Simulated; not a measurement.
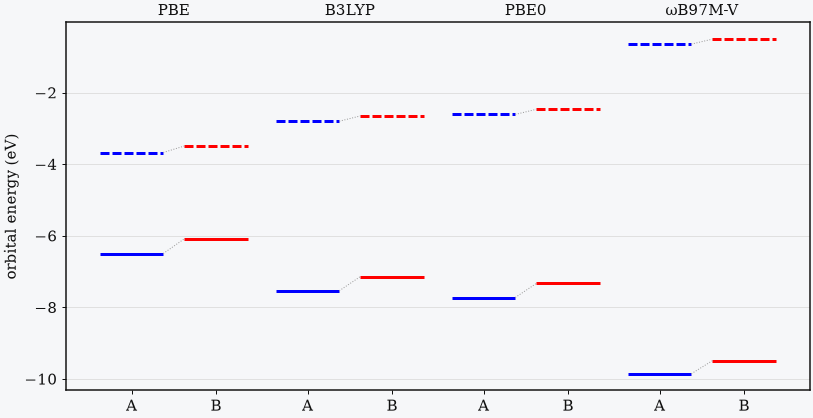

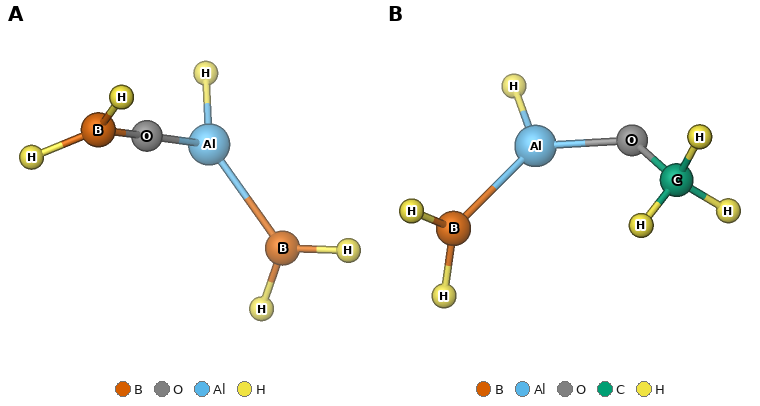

One change: A, AlB₂H₅O (SMILES B[O][AlH][BH2]), becomes B, CH₆AlBO (SMILES [BH2][AlH][O]C). BH₂ on O is replaced by CH₃. HOMO (solid) and LUMO (dashed) computed in def2-TZVPP at PBE0-D4/def2-TZVP geometries, both minima by their frequencies, gas phase.

> What does the change do to HOMO and LUMO?

PBE: the HOMO rises by 0.41 eV, the LUMO rises by 0.18 eV, and the separation goes from 2.82 to 2.59 eV. B3LYP: the HOMO rises by 0.40 eV, the LUMO rises by 0.15 eV, and the separation goes from 4.74 to 4.49 eV. PBE0: the HOMO rises by 0.39 eV, the LUMO rises by 0.14 eV, and the separation goes from 5.11 to 4.86 eV. ωB97M-V: the HOMO rises by 0.37 eV, the LUMO rises by 0.14 eV, and the separation goes from 9.21 to 8.98 eV.

> Do the functionals agree on the effect?

They agree on the direction for both levels; the HOMO shift lies between 0.37 and 0.41 eV and the LUMO shift between 0.14 and 0.18 eV, while the separations themselves differ by up to 6.4 eV between functionals.

Known limits of this run: one conformer of each flexible molecule.
